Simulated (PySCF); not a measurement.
# C2H4BrClSi: core binding energies at several levels of theory, part 2 of 4

PySCF 2.14.0. Atoms count from 0.

### 5 X-ray photoelectron lines: PBE0, X2C

The job: settings as JSON, then the geometry in Å.

```
{"job": {"kind": "xps", "xc": "PBE0"}, "charge": 0, "multiplicity": 1}
Cl    -1.049521    -1.711718    -1.243632
C     -0.415284    -0.745926     0.089146
Br    -0.839415    -1.479656     1.821708
C     -0.613200     0.761687    -0.044254
Si     1.176769     0.215952    -0.135032
H     -0.974465     1.279890     0.850684
H     -1.122120     1.081018    -0.960808
H      2.052080     0.415916     1.043198
H      1.838992     0.161893    -1.459270
```

Method: delta-SCF UKS PBE0, pcX-2 on the ionised atom, pcseg-1 elsewhere, spin-free X2C.

Output:

```text
ground state, core basis on atom 0 (Cl), 153 functions
  cycle   1  E = -3428.20656041  |g| = 3.61e-01
  cycle   2  E = -3428.18016496  |g| = 5.09e-01
  cycle   3  E = -3428.24107410  |g| = 8.11e-02
  cycle   4  E = -3428.24261854  |g| = 3.29e-02
  cycle   5  E = -3428.24289676  |g| = 9.10e-03
  cycle   6  E = -3428.24291767  |g| = 1.61e-03
  cycle   7  E = -3428.24291840  |g| = 4.48e-04
  E(ground) = -3428.24577704 Eh
hole in Cl 1s of atom 0
  cycle   1  E = -3323.14625941  |g| = 5.51e+00
  cycle   2  E = -3323.39659235  |g| = 2.19e+00
  cycle   3  E = -3323.88178598  |g| = 9.90e-01
  cycle   4  E = -3324.33240261  |g| = 3.62e-01
  cycle   5  E = -3324.38686943  |g| = 1.88e-01
  cycle   6  E = -3324.40352504  |g| = 2.98e-02
  cycle   7  E = -3324.40395022  |g| = 1.33e-02
  cycle   8  E = -3324.40404582  |g| = 2.61e-03
  cycle   9  E = -3324.40404855  |g| = 6.13e-04
  cycle  10  E = -3324.40404928  |g| = 1.11e-04
  E(ion) = -3324.40697714 Eh   <S^2> = 0.7515   hole on atom = 1.000   binding energy = 2825.598 eV
hole in Cl 2p of atom 0
  cycle   1  E = -3420.19642385  |g| = 1.66e+00
  cycle   2  E = -3420.01418729  |g| = 1.35e+00
  cycle   3  E = -3420.55412876  |g| = 4.41e-01
  cycle   4  E = -3420.65307759  |g| = 1.76e-01
  cycle   5  E = -3420.66594985  |g| = 7.17e-02
  cycle   6  E = -3420.66847866  |g| = 1.48e-02
  cycle   7  E = -3420.66859046  |g| = 4.16e-03
  cycle   8  E = -3420.66860191  |g| = 1.02e-03
  cycle   9  E = -3420.66860232  |g| = 2.52e-04
  E(ion) = -3420.67150268 Eh   <S^2> = 0.7543   hole on atom = 1.001   binding energy = 206.107 eV
  2p3/2 = 205.393 eV   2p1/2 = 207.047 eV
ground state, core basis on atom 1 (C), 142 functions
  cycle   1  E = -3428.06312178  |g| = 6.34e-02
  cycle   2  E = -3428.06273165  |g| = 4.89e-02
  cycle   3  E = -3428.06305193  |g| = 3.43e-02
  cycle   4  E = -3428.06334842  |g| = 3.23e-03
  cycle   5  E = -3428.06335264  |g| = 3.21e-04
  E(ground) = -3428.06644177 Eh
hole in C 1s of atom 1
  cycle   1  E = -3416.72522138  |g| = 1.53e+00
  cycle   2  E = -3415.24851135  |g| = 2.33e+00
  cycle   3  E = -3417.24880648  |g| = 3.95e-01
  cycle   4  E = -3417.31042796  |g| = 1.60e-01
  cycle   5  E = -3417.32346325  |g| = 2.80e-02
  cycle   6  E = -3417.32385461  |g| = 9.13e-03
  cycle   7  E = -3417.32391494  |g| = 2.99e-03
  cycle   8  E = -3417.32393173  |g| = 1.35e-03
  cycle   9  E = -3417.32393547  |g| = 6.04e-04
  cycle  10  E = -3417.32393700  |g| = 1.05e-04
  E(ion) = -3417.32697226 Eh   <S^2> = 0.7770   hole on atom = 1.000   binding energy = 292.236 eV
ground state, core basis on atom 3 (C), 142 functions
  cycle   1  E = -3428.05786662  |g| = 6.32e-02
  cycle   2  E = -3428.05761167  |g| = 4.24e-02
  cycle   3  E = -3428.05781065  |g| = 3.13e-02
  cycle   4  E = -3428.05804929  |g| = 5.48e-03
  cycle   5  E = -3428.05805696  |g| = 6.01e-04
  cycle   6  E = -3428.05805803  |g| = 7.68e-05
  E(ground) = -3428.06103737 Eh
hole in C 1s of atom 3
  cycle   1  E = -3416.81144473  |g| = 1.52e+00
  cycle   2  E = -3416.11487991  |g| = 1.83e+00
  cycle   3  E = -3417.33735877  |g| = 3.33e-01
  cycle   4  E = -3417.36377081  |g| = 2.35e-01
  cycle   5  E = -3417.39077942  |g| = 4.37e-02
  cycle   6  E = -3417.39167776  |g| = 7.79e-03
  cycle   7  E = -3417.39171466  |g| = 2.23e-03
  cycle   8  E = -3417.39172043  |g| = 1.06e-03
  cycle   9  E = -3417.39172354  |g| = 4.76e-04
  E(ion) = -3417.39469701 Eh   <S^2> = 0.7658   hole on atom = 1.000   binding energy = 290.246 eV
ground state, core basis on atom 4 (Si), 153 functions
  cycle   1  E = -3428.12363696  |g| = 2.08e-01
  cycle   2  E = -3428.12366664  |g| = 2.90e-02
  cycle   3  E = -3428.12360948  |g| = 2.78e-02
  cycle   4  E = -3428.12377697  |g| = 7.60e-03
  cycle   5  E = -3428.12379179  |g| = 1.54e-03
  cycle   6  E = -3428.12379307  |g| = 1.88e-04
  E(ground) = -3428.12676976 Eh
hole in Si 1s of atom 4
  cycle   1  E = -3359.24211037  |g| = 4.39e+00
  cycle   2  E = -3359.45147527  |g| = 2.00e+00
  cycle   3  E = -3360.01630831  |g| = 7.04e-01
  cycle   4  E = -3360.29499093  |g| = 2.38e-01
  cycle   5  E = -3360.32975325  |g| = 5.92e-02
  cycle   6  E = -3360.33127598  |g| = 2.20e-02
  cycle   7  E = -3360.33149755  |g| = 7.47e-03
  cycle   8  E = -3360.33152638  |g| = 2.55e-03
  cycle   9  E = -3360.33152935  |g| = 4.92e-04
  E(ion) = -3360.33448587 Eh   <S^2> = 0.7524   hole on atom = 1.000   binding energy = 1844.722 eV
hole in Si 2p of atom 4
  cycle   1  E = -3423.85120465  |g| = 1.23e+00
  cycle   2  E = -3423.74968555  |g| = 1.05e+00
  cycle   3  E = -3424.14925817  |g| = 2.42e-01
  cycle   4  E = -3424.18656667  |g| = 7.15e-02
  cycle   5  E = -3424.18884523  |g| = 3.52e-02
  cycle   6  E = -3424.18946532  |g| = 7.55e-03
  cycle   7  E = -3424.18949515  |g| = 3.22e-03
  cycle   8  E = -3424.18950433  |g| = 1.08e-03
  cycle   9  E = -3424.18950445  |g| = 4.32e-04
  E(ion) = -3424.19246519 Eh   <S^2> = 0.7565   hole on atom = 1.002   binding energy = 107.058 eV
  2p3/2 = 106.832 eV   2p1/2 = 107.448 eV
```

Run time: 49 s. Hardware: 1 thread of Arm Neoverse V1, shared host; peak memory 0.61 GiB.

The holes in one table. −ε is the ground-state orbital energy:

| hole | stands for | environment | ΔSCF (eV; 2p as the shell's mean) | −ε (eV) | ⟨S²⟩ |
| --- | --- | --- | --- | --- | --- |
| Cl1s on Cl0 | Cl0 | chlorine bonded to C | 2825.60 | 2777.3 | 0.751 |
| Cl2p on Cl0 | Cl0 | chlorine bonded to C | 205.94 | 197.7 | 0.754 |
| C1s on C1 | C1 | three-membered-ring carbon bearing a halogen | 292.24 | 281.6 | 0.777 |
| C1s on C3 | C3 | three-membered-ring carbon | 290.25 | 279.1 | 0.766 |
| Si1s on Si4 | Si4 | silicon bonded to 2 C, 2 H, in a 3-membered ring | 1844.72 | 1807.3 | 0.752 |
| Si2p on Si4 | Si4 | silicon bonded to 2 C, 2 H, in a 3-membered ring | 107.04 | 100.3 | 0.756 |

With the spin-orbit splitting: Cl0 2p3/2 205.39, 2p1/2 207.05 eV; Si4 2p3/2 106.83, 2p1/2 107.45 eV. The table gives each 2p level as the mean over the whole 2p shell (two parts 2p3/2, one part 2p1/2), which differs a little from the single hole in the log.

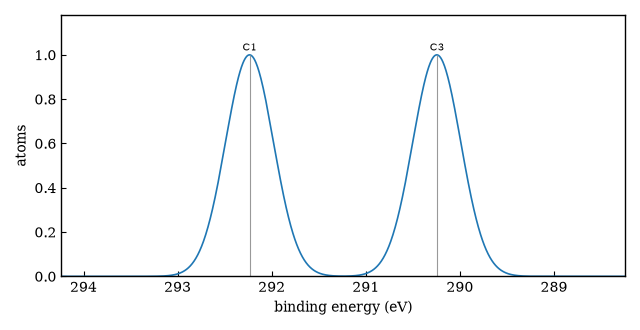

The C1s photoelectron lines, weighted by the number of atoms. Lines are broadened to a width of 0.60 eV (Gaussian).

### 6 Core holes by ΔSCF: PBE, X2C

The job, as its differences from that of step 5:

```diff
@@ -1,2 +1,2 @@
-{"job": {"kind": "xps", "xc": "PBE0"}, "charge": 0, "multiplicity": 1}
+{"job": {"kind": "xps", "xc": "PBE"}, "charge": 0, "multiplicity": 1}
 Cl    -1.049521    -1.711718    -1.243632
```

Level: delta-SCF UKS PBE, pcX-2 on the ionised atom, pcseg-1 elsewhere, spin-free X2C.

Output:

```text
ground state, core basis on atom 0 (Cl), 153 functions
  cycle   1  E = -3428.05693771  |g| = 3.92e-01
  cycle   2  E = -3427.98212809  |g| = 6.32e-01
  cycle   3  E = -3428.09741773  |g| = 7.67e-02
  cycle   4  E = -3428.09889486  |g| = 3.98e-02
  cycle   5  E = -3428.09918868  |g| = 1.99e-02
  cycle   6  E = -3428.09928685  |g| = 3.81e-03
  cycle   7  E = -3428.09929412  |g| = 1.23e-03
  cycle   8  E = -3428.09929246  |g| = 1.99e-04
  E(ground) = -3428.10325216 Eh
hole in Cl 1s of atom 0
  cycle   1  E = -3323.04794606  |g| = 5.56e+00
  cycle   2  E = -3322.30110088  |g| = 2.72e+00
  cycle   3  E = -3321.59004779  |g| = 2.10e+00
  cycle   4  E = -3324.29215845  |g| = 1.77e-01
  cycle   5  E = -3324.29732346  |g| = 1.68e-01
  cycle   6  E = -3324.31255329  |g| = 7.93e-02
  cycle   7  E = -3324.31582749  |g| = 2.18e-02
  cycle   8  E = -3324.31610039  |g| = 3.94e-03
  cycle   9  E = -3324.31610975  |g| = 9.98e-04
  cycle  10  E = -3324.31611018  |g| = 2.41e-04
  E(ion) = -3324.32016454 Eh   <S^2> = 0.7511   hole on atom = 1.000   binding energy = 2824.082 eV
hole in Cl 2p of atom 0
  cycle   1  E = -3420.06495986  |g| = 1.67e+00
  cycle   2  E = -3418.93356799  |g| = 1.87e+00
  cycle   3  E = -3420.10531574  |g| = 8.18e-01
  cycle   4  E = -3420.48980611  |g| = 3.22e-01
  cycle   5  E = -3420.52334440  |g| = 1.85e-01
  cycle   6  E = -3420.54084324  |g| = 3.83e-02
  cycle   7  E = -3420.54154462  |g| = 1.55e-02
  cycle   8  E = -3420.54166328  |g| = 4.30e-03
  cycle   9  E = -3420.54167371  |g| = 1.07e-03
  cycle  10  E = -3420.54167461  |g| = 3.54e-04
  E(ion) = -3420.54569390 Eh   <S^2> = 0.7525   hole on atom = 1.001   binding energy = 205.652 eV
  2p3/2 = 204.893 eV   2p1/2 = 206.566 eV
ground state, core basis on atom 1 (C), 142 functions
  cycle   1  E = -3427.91579128  |g| = 7.71e-02
  cycle   2  E = -3427.91453678  |g| = 7.60e-02
  cycle   3  E = -3427.91499340  |g| = 6.37e-02
  cycle   4  E = -3427.91603455  |g| = 5.11e-03
  cycle   5  E = -3427.91604304  |g| = 1.21e-03
  cycle   6  E = -3427.91604420  |g| = 2.69e-04
  E(ground) = -3427.92026584 Eh
hole in C 1s of atom 1
  cycle   1  E = -3416.59608993  |g| = 1.55e+00
  cycle   2  E = -3413.83833571  |g| = 2.87e+00
  cycle   3  E = -3417.05265121  |g| = 5.10e-01
  cycle   4  E = -3417.10438392  |g| = 3.79e-01
  cycle   5  E = -3417.18776280  |g| = 1.03e-01
  cycle   6  E = -3417.19355605  |g| = 2.51e-02
  cycle   7  E = -3417.19392209  |g| = 8.18e-03
  cycle   8  E = -3417.19396734  |g| = 2.73e-03
  cycle   9  E = -3417.19397224  |g| = 9.01e-04
  cycle  10  E = -3417.19397238  |g| = 4.33e-04
  E(ion) = -3417.19812096 Eh   <S^2> = 0.7695   hole on atom = 1.000   binding energy = 291.764 eV
ground state, core basis on atom 3 (C), 142 functions
  cycle   1  E = -3427.91204191  |g| = 7.79e-02
  cycle   2  E = -3427.91120616  |g| = 6.60e-02
  cycle   3  E = -3427.91146032  |g| = 5.68e-02
  cycle   4  E = -3427.91222928  |g| = 1.42e-02
  cycle   5  E = -3427.91229118  |g| = 1.60e-03
  cycle   6  E = -3427.91229060  |g| = 2.43e-04
  E(ground) = -3427.91637534 Eh
hole in C 1s of atom 3
  cycle   1  E = -3416.67861119  |g| = 1.53e+00
  cycle   2  E = -3414.94085632  |g| = 2.41e+00
  cycle   3  E = -3417.11226636  |g| = 5.23e-01
  cycle   4  E = -3417.08946789  |g| = 5.87e-01
  cycle   5  E = -3417.25541140  |g| = 9.47e-02
  cycle   6  E = -3417.25950109  |g| = 2.45e-02
  cycle   7  E = -3417.25985223  |g| = 6.03e-03
  cycle   8  E = -3417.25987370  |g| = 1.46e-03
  cycle   9  E = -3417.25987644  |g| = 4.32e-04
  E(ion) = -3417.26395290 Eh   <S^2> = 0.7628   hole on atom = 1.000   binding energy = 289.867 eV
ground state, core basis on atom 4 (Si), 153 functions
  cycle   1  E = -3427.97883411  |g| = 2.67e-01
  cycle   2  E = -3427.97882090  |g| = 4.44e-02
  cycle   3  E = -3427.97856165  |g| = 4.64e-02
  cycle   4  E = -3427.97897464  |g| = 1.70e-02
  cycle   5  E = -3427.97905552  |g| = 4.36e-03
  cycle   6  E = -3427.97906287  |g| = 7.38e-04
  cycle   7  E = -3427.97906484  |g| = 1.94e-04
  E(ground) = -3427.98316324 Eh
hole in Si 1s of atom 4
  cycle   1  E = -3359.13293185  |g| = 4.42e+00
  cycle   2  E = -3356.15086803  |g| = 3.14e+00
  cycle   3  E = -3353.55599122  |g| = 2.47e+00
  cycle   4  E = -3359.84597536  |g| = 8.14e-01
  cycle   5  E = -3359.73326797  |g| = 9.96e-01
  cycle   6  E = -3360.20706579  |g| = 2.08e-01
  cycle   7  E = -3360.22044881  |g| = 1.35e-01
  cycle   8  E = -3360.23048220  |g| = 2.77e-02
  cycle   9  E = -3360.23098055  |g| = 3.34e-03
  cycle  10  E = -3360.23098430  |g| = 1.02e-03
  cycle  11  E = -3360.23098577  |g| = 3.25e-04
  E(ion) = -3360.23506352 Eh   <S^2> = 0.7518   hole on atom = 1.000   binding energy = 1843.520 eV
hole in Si 2p of atom 4
  cycle   1  E = -3423.71803485  |g| = 1.24e+00
  cycle   2  E = -3421.37203725  |g| = 2.06e+00
  cycle   3  E = -3423.68552737  |g| = 7.04e-01
  cycle   4  E = -3424.04699067  |g| = 1.53e-01
  cycle   5  E = -3424.02594943  |g| = 2.35e-01
  cycle   6  E = -3424.05831342  |g| = 2.80e-02
  cycle   7  E = -3424.05865008  |g| = 1.29e-02
  cycle   8  E = -3424.05874198  |g| = 3.85e-03
  cycle   9  E = -3424.05874833  |g| = 1.03e-03
  cycle  10  E = -3424.05875010  |g| = 4.01e-04
  E(ion) = -3424.06283145 Eh   <S^2> = 0.7533   hole on atom = 1.002   binding energy = 106.678 eV
  2p3/2 = 106.449 eV   2p1/2 = 107.073 eV
```

Wall time 20 s (1 thread of Arm Neoverse V1, shared host); peak memory 0.5 GiB.

The holes in one table. −ε is the ground-state orbital energy:

| hole | stands for | environment | ΔSCF (eV; 2p as the shell's mean) | −ε (eV) | ⟨S²⟩ |
| --- | --- | --- | --- | --- | --- |
| Cl1s on Cl0 | Cl0 | chlorine bonded to C | 2824.08 | 2748.7 | 0.751 |
| Cl2p on Cl0 | Cl0 | chlorine bonded to C | 205.45 | 190.4 | 0.753 |
| C1s on C1 | C1 | three-membered-ring carbon bearing a halogen | 291.76 | 272.2 | 0.769 |
| C1s on C3 | C3 | three-membered-ring carbon | 289.87 | 269.8 | 0.763 |
| Si1s on Si4 | Si4 | silicon bonded to 2 C, 2 H, in a 3-membered ring | 1843.52 | 1784.1 | 0.752 |
| Si2p on Si4 | Si4 | silicon bonded to 2 C, 2 H, in a 3-membered ring | 106.66 | 94.7 | 0.753 |

With the spin-orbit splitting: Cl0 2p3/2 204.89, 2p1/2 206.57 eV; Si4 2p3/2 106.45, 2p1/2 107.07 eV. The table gives each 2p level as the mean over the whole 2p shell (two parts 2p3/2, one part 2p1/2), which differs a little from the single hole in the log.

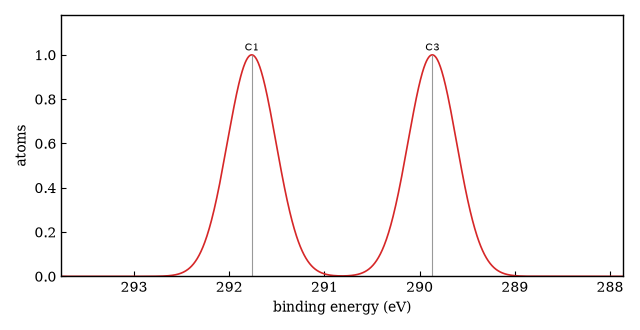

The C1s photoelectron lines, weighted by the number of atoms. Lines are broadened to a width of 0.60 eV (Gaussian).

### 7 X-ray photoelectron lines: HF, X2C

The job, as its differences from that of step 6:

```diff
@@ -1,2 +1,2 @@
-{"job": {"kind": "xps", "xc": "PBE"}, "charge": 0, "multiplicity": 1}
+{"job": {"kind": "xps", "xc": "HF"}, "charge": 0, "multiplicity": 1}
 Cl    -1.049521    -1.711718    -1.243632
```

Method: delta-SCF UKS HF, pcX-2 on the ionised atom, pcseg-1 elsewhere, spin-free X2C.

Output:

```text
ground state, core basis on atom 0 (Cl), 153 functions
  cycle   1  E = -3425.16159814  |g| = 5.71e-01
  cycle   2  E = -3425.22554492  |g| = 4.67e-01
  cycle   3  E = -3425.27782591  |g| = 5.90e-02
  cycle   4  E = -3425.28020051  |g| = 1.70e-02
  cycle   5  E = -3425.28037080  |g| = 5.63e-03
  cycle   6  E = -3425.28039647  |g| = 1.91e-03
  cycle   7  E = -3425.28039983  |g| = 5.81e-04
  cycle   8  E = -3425.28040017  |g| = 2.09e-04
  E(ground) = -3425.28040017 Eh
hole in Cl 1s of atom 0
  cycle   1  E = -3320.06434976  |g| = 5.42e+00
  cycle   2  E = -3321.15242787  |g| = 1.17e+00
  cycle   3  E = -3321.28901109  |g| = 1.30e-01
  cycle   4  E = -3321.29365702  |g| = 2.61e-02
  cycle   5  E = -3321.29399827  |g| = 7.28e-03
  cycle   6  E = -3321.29404540  |g| = 3.12e-03
  cycle   7  E = -3321.29405664  |g| = 1.23e-03
  cycle   8  E = -3321.29405895  |g| = 6.10e-04
  cycle   9  E = -3321.29405969  |g| = 3.22e-04
  E(ion) = -3321.29405969 Eh   <S^2> = 0.7532   hole on atom = 1.000   binding energy = 2829.612 eV
hole in Cl 2p of atom 0
  cycle   1  E = -3417.24654588  |g| = 1.63e+00
  cycle   2  E = -3417.64492440  |g| = 5.83e-01
  cycle   3  E = -3417.70719532  |g| = 4.29e-02
  cycle   4  E = -3417.70837668  |g| = 2.05e-02
  cycle   5  E = -3417.70868558  |g| = 8.90e-03
  cycle   6  E = -3417.70880166  |g| = 4.72e-03
  cycle   7  E = -3417.70883884  |g| = 2.15e-03
  cycle   8  E = -3417.70885010  |g| = 1.08e-03
  cycle   9  E = -3417.70885359  |g| = 4.88e-04
  E(ion) = -3417.70885359 Eh   <S^2> = 0.7652   hole on atom = 1.001   binding energy = 206.032 eV
  2p3/2 = 205.468 eV   2p1/2 = 207.074 eV
ground state, core basis on atom 1 (C), 142 functions
  cycle   1  E = -3425.10745823  |g| = 3.98e-02
  cycle   2  E = -3425.10775405  |g| = 1.39e-02
  cycle   3  E = -3425.10779682  |g| = 7.48e-03
  cycle   4  E = -3425.10781239  |g| = 9.03e-04
  cycle   5  E = -3425.10781293  |g| = 3.49e-04
  E(ground) = -3425.10781293 Eh
hole in C 1s of atom 1
  cycle   1  E = -3413.75636601  |g| = 1.51e+00
  cycle   2  E = -3413.83724714  |g| = 1.20e+00
  cycle   3  E = -3414.34417352  |g| = 1.81e-01
  cycle   4  E = -3414.36041887  |g| = 3.87e-02
  cycle   5  E = -3414.36197386  |g| = 2.06e-02
  cycle   6  E = -3414.36313393  |g| = 1.44e-02
  cycle   7  E = -3414.36406224  |g| = 8.39e-03
  cycle   8  E = -3414.36444204  |g| = 3.83e-03
  cycle   9  E = -3414.36453997  |g| = 2.98e-03
  cycle  10  E = -3414.36460172  |g| = 3.62e-03
  cycle  11  E = -3414.36451532  |g| = 2.50e-03
  cycle  12  E = -3414.36448735  |g| = 1.76e-03
  cycle  13  E = -3414.36448908  |g| = 6.08e-04
  cycle  14  E = -3414.36448938  |g| = 4.96e-04
  E(ion) = -3414.36448938 Eh   <S^2> = 0.8772   hole on atom = 1.000   binding energy = 292.341 eV
ground state, core basis on atom 3 (C), 142 functions
  cycle   1  E = -3425.09851295  |g| = 3.11e-02
  cycle   2  E = -3425.09864665  |g| = 1.17e-02
  cycle   3  E = -3425.09867522  |g| = 5.19e-03
  cycle   4  E = -3425.09868267  |g| = 7.23e-04
  cycle   5  E = -3425.09868289  |g| = 2.69e-04
  E(ground) = -3425.09868289 Eh
hole in C 1s of atom 3
  cycle   1  E = -3413.84379597  |g| = 1.50e+00
  cycle   2  E = -3414.15599593  |g| = 8.72e-01
  cycle   3  E = -3414.41730145  |g| = 1.20e-01
  cycle   4  E = -3414.42395415  |g| = 3.01e-02
  cycle   5  E = -3414.42468116  |g| = 1.81e-02
  cycle   6  E = -3414.42517667  |g| = 1.03e-02
  cycle   7  E = -3414.42545812  |g| = 4.08e-03
  cycle   8  E = -3414.42550398  |g| = 1.35e-03
  cycle   9  E = -3414.42550879  |g| = 5.01e-04
  cycle  10  E = -3414.42550944  |g| = 2.73e-04
  E(ion) = -3414.42550944 Eh   <S^2> = 0.7950   hole on atom = 1.000   binding energy = 290.432 eV
ground state, core basis on atom 4 (Si), 153 functions
  cycle   1  E = -3425.16462335  |g| = 7.29e-02
  cycle   2  E = -3425.16482499  |g| = 8.25e-03
  cycle   3  E = -3425.16483752  |g| = 3.74e-03
  cycle   4  E = -3425.16484140  |g| = 1.08e-03
  cycle   5  E = -3425.16484185  |g| = 3.59e-04
  E(ground) = -3425.16484185 Eh
hole in Si 1s of atom 4
  cycle   1  E = -3356.19229893  |g| = 4.32e+00
  cycle   2  E = -3357.13010910  |g| = 1.04e+00
  cycle   3  E = -3357.25114872  |g| = 1.10e-01
  cycle   4  E = -3357.25594225  |g| = 2.87e-02
  cycle   5  E = -3357.25644705  |g| = 7.13e-03
  cycle   6  E = -3357.25653895  |g| = 3.98e-03
  cycle   7  E = -3357.25657476  |g| = 2.76e-03
  cycle   8  E = -3357.25660231  |g| = 1.90e-03
  cycle   9  E = -3357.25661923  |g| = 1.27e-03
  cycle  10  E = -3357.25662963  |g| = 6.02e-04
  cycle  11  E = -3357.25663176  |g| = 2.61e-04
  E(ion) = -3357.25663176 Eh   <S^2> = 0.7600   hole on atom = 1.000   binding energy = 1847.877 eV
hole in Si 2p of atom 4
  cycle   1  E = -3420.90378351  |g| = 1.21e+00
  cycle   2  E = -3421.18996456  |g| = 4.31e-01
  cycle   3  E = -3421.23302434  |g| = 4.36e-02
  cycle   4  E = -3421.23418912  |g| = 1.85e-02
  cycle   5  E = -3421.23448606  |g| = 8.26e-03
  cycle   6  E = -3421.23458045  |g| = 4.80e-03
  cycle   7  E = -3421.23462739  |g| = 2.31e-03
  cycle   8  E = -3421.23464480  |g| = 1.35e-03
  cycle   9  E = -3421.23465163  |g| = 8.59e-04
  cycle  10  E = -3421.23465540  |g| = 5.29e-04
  cycle  11  E = -3421.23465704  |g| = 3.10e-04
  E(ion) = -3421.23465704 Eh   <S^2> = 0.7618   hole on atom = 1.002   binding energy = 106.946 eV
  2p3/2 = 106.760 eV   2p1/2 = 107.355 eV
```

Run time: 38 s. Hardware: 1 thread of Arm Neoverse V1, shared host; peak memory 0.6 GiB.

Binding energies by hole, beside the orbital energy of the ground state; the difference holds orbital relaxation and, for a density functional, its self-interaction error:

| hole | stands for | environment | ΔSCF (eV; 2p as the shell's mean) | −ε (eV) | ⟨S²⟩ |
| --- | --- | --- | --- | --- | --- |
| Cl1s on Cl0 | Cl0 | chlorine bonded to C | 2829.61 | 2863.1 | 0.753 |
| Cl2p on Cl0 | Cl0 | chlorine bonded to C | 206.00 | 218.6 | 0.765 |
| C1s on C1 | C1 | three-membered-ring carbon bearing a halogen | 292.34 (doubtful) | 308.9 | 0.877 |
| C1s on C3 | C3 | three-membered-ring carbon | 290.43 | 306.3 | 0.795 |
| Si1s on Si4 | Si4 | silicon bonded to 2 C, 2 H, in a 3-membered ring | 1847.88 | 1876.8 | 0.760 |
| Si2p on Si4 | Si4 | silicon bonded to 2 C, 2 H, in a 3-membered ring | 106.96 | 116.0 | 0.762 |

Doubtful: the ion did not converge, its hole moved, or its ⟨S²⟩ is well above 0.75.

With the spin-orbit splitting: Cl0 2p3/2 205.47, 2p1/2 207.07 eV; Si4 2p3/2 106.76, 2p1/2 107.35 eV. The table gives each 2p level as the mean over the whole 2p shell (two parts 2p3/2, one part 2p1/2), which differs a little from the single hole in the log.

[end of part 2 of 4]
